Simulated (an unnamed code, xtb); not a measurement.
**Redistribution: CHCl2F + C2H2F2 → CHClF2 + C2H2ClF**

Species: CHCl2F (dichlorofluoromethane) `FC(Cl)Cl`, singlet; C2H2F2 (vinylidene fluoride) `C=C(F)F`, singlet; CHClF2 (difluorochloromethane) `FC(F)Cl`, singlet; C2H2ClF (fluorochloroethylene) `C=C(F)Cl`, singlet. The partners trade Cl for F; both sit on C, so the bond types are kept.

Shapes, held fixed at every level: PBE0-D4/def2-TZVP. Programs: unnamed code, xtb 6.7.1, xtb 6.7.1 later snapshot. The zero-point and thermal change to 298 K, harmonic and unscaled (PBE0-D4/def2-TZVP), is +0.3 kJ/mol.

```json
{"level": "GFN0-xTB", "kind": "semi-empirical", "ΔH(298 K) (kJ/mol)": "-13.5", "less CCSD(T)/CBS estimate": "+2.1"}
{"level": "SPW92/def2-TZVPP", "kind": "LDA", "ΔH(298 K) (kJ/mol)": "-13.7", "less CCSD(T)/CBS estimate": "+1.9"}
{"level": "r2SCAN-D4/def2-TZVPP", "kind": "meta-GGA", "ΔH(298 K) (kJ/mol)": "-16.1", "less CCSD(T)/CBS estimate": "-0.5"}
{"level": "PBE0-D4/def2-TZVPP", "kind": "global hybrid", "ΔH(298 K) (kJ/mol)": "-14.8", "less CCSD(T)/CBS estimate": "+0.8"}
{"level": "wB97X-V/def2-TZVPP", "kind": "range-separated hybrid", "ΔH(298 K) (kJ/mol)": "-15.1", "less CCSD(T)/CBS estimate": "+0.5"}
{"level": "MP2/def2-SVP", "kind": "perturbation theory", "ΔH(298 K) (kJ/mol)": "-19.1", "less CCSD(T)/CBS estimate": "-3.5"}
{"level": "MP2/def2-TZVPP", "kind": "perturbation theory", "ΔH(298 K) (kJ/mol)": "-17.5", "less CCSD(T)/CBS estimate": "-1.9"}
{"level": "CCSD/def2-SVP", "kind": "coupled cluster or CI", "ΔH(298 K) (kJ/mol)": "-18.8", "less CCSD(T)/CBS estimate": "-3.2"}
{"level": "CCSD(T)/CBS estimate", "kind": "coupled cluster or CI", "ΔH(298 K) (kJ/mol)": "-15.6", "less CCSD(T)/CBS estimate": "0.0"}
```

The highest level, CCSD(T)/CBS estimate, gives ΔH(298 K) = -15.6 kJ/mol; the levels span -19.1 to -13.5. The column of differences is taken from that level and isn't an error. No measured value is set beside it here. The CBS estimate extrapolates MP2 from def2-TZVPP and def2-QZVPP and adds CCSD(T) − MP2 in the triple-zeta set, cores frozen.

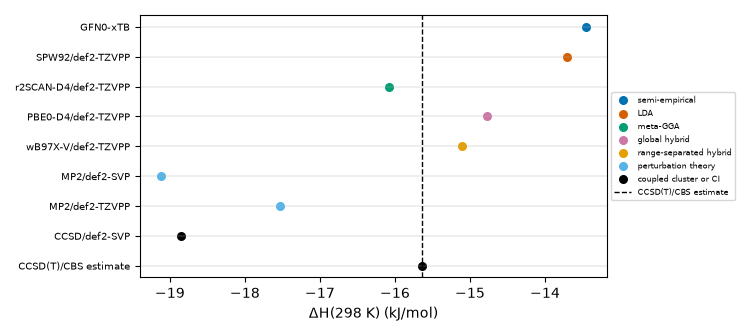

The values of the table, level by level.

Time and hardware: various AMD EPYC, Arm Neoverse and Intel Xeon processors (where recorded). PBE0-D4/def2-TZVPP single point in the unnamed code (4 runs, 5 to 6 atoms), 1.6 to 3.2 s each on 2 threads; wB97X-V/def2-TZVPP single point in the unnamed code (4 runs, 5 to 6 atoms), 4.6 to 9.5 s each on 2 threads; PBE0-D4/def2-TZVP vibrational analysis in the unnamed code (4 runs, 5 to 6 atoms), 28 to 80 s each on 2 threads. Some hosts were shared, so the times are rough. The unnamed code was a development build.
